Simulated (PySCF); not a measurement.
## Electronic structure of CH₆GeN₂ (SMILES C=[N][GeH2][NH2]) in real space

Input file:

```
{"job": {"kind": "uv", "xc": "PBE0", "basis": "def2-SVPD", "nstates": 8, "ntriplets": 3}, "charge": 0, "multiplicity": 1}
C      1.961637     0.482516    -0.365424
N      1.071769    -0.120212     0.271816
Ge    -0.608830    -0.675390    -0.242593
N     -1.850225     0.163244     0.771097
H      1.905313     0.766546    -1.421734
H      2.886152     0.754414     0.142550
H     -0.657859    -2.122292     0.123569
H     -0.981628    -0.419424    -1.682669
H     -1.961226     1.155806     0.613068
H     -1.756221     0.019447     1.767792
```

Launched as:

```sh
OMP_NUM_THREADS=1 python probes_run.py task.json out
```

Geometry: GFN2-xTB.

Method: PBE0/def2-SVPD, SCF density, gas phase (PySCF).

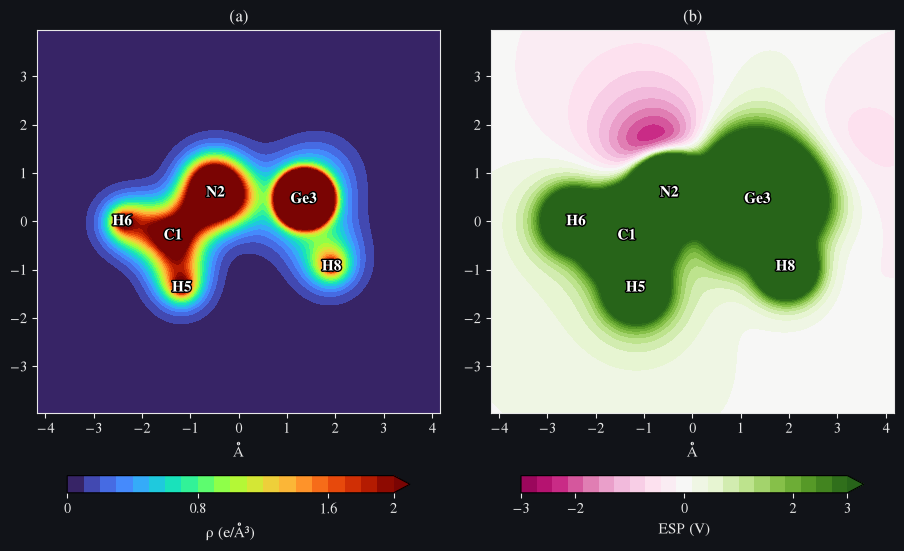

Figure 1. (a) total electron density; (b) electrostatic potential on the plane of atoms C1, N2 and Ge3.

Read the bonding off the picture.

The plane passes through C, N, Ge and H nuclei.
C–N (1.25 Å): ρ is about 2.9 e/Å³ halfway.
C–H (1.09 Å): the density is about 2 e/Å³ at the midpoint.
Ge–H (1.51 Å): the density is about 1.1 e/Å³ at the midpoint.
In this plane, outside the dense part of the molecule, the potential is most negative (−2.3 V) near N2.

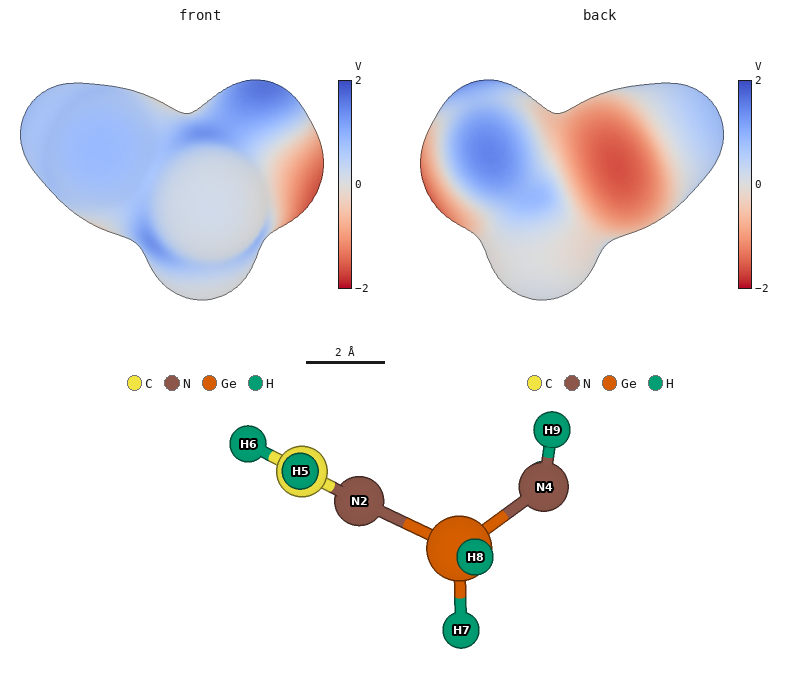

Figure 2. The molecular electrostatic potential painted on the density surface at 0.002 e/bohr³, seen from the front and from behind; red is negative and blue positive. The bare structure is drawn below in the same view.

Which sites attract a positive test charge, and which a negative one?

A positive charge is drawn to the negative regions and a negative charge to the positive ones. The most negative region (about −1.6 V) lies over N2 and N4, the most positive (about +1.5 V) over H9.

Timing: the TDDFT PBE0/def2-SVPD run behind this (10 atoms in its input) took 31 s (wall time) on one thread of Arm Neoverse N1, with a peak memory of 0.57 GiB. The host was shared, so the time is rough.
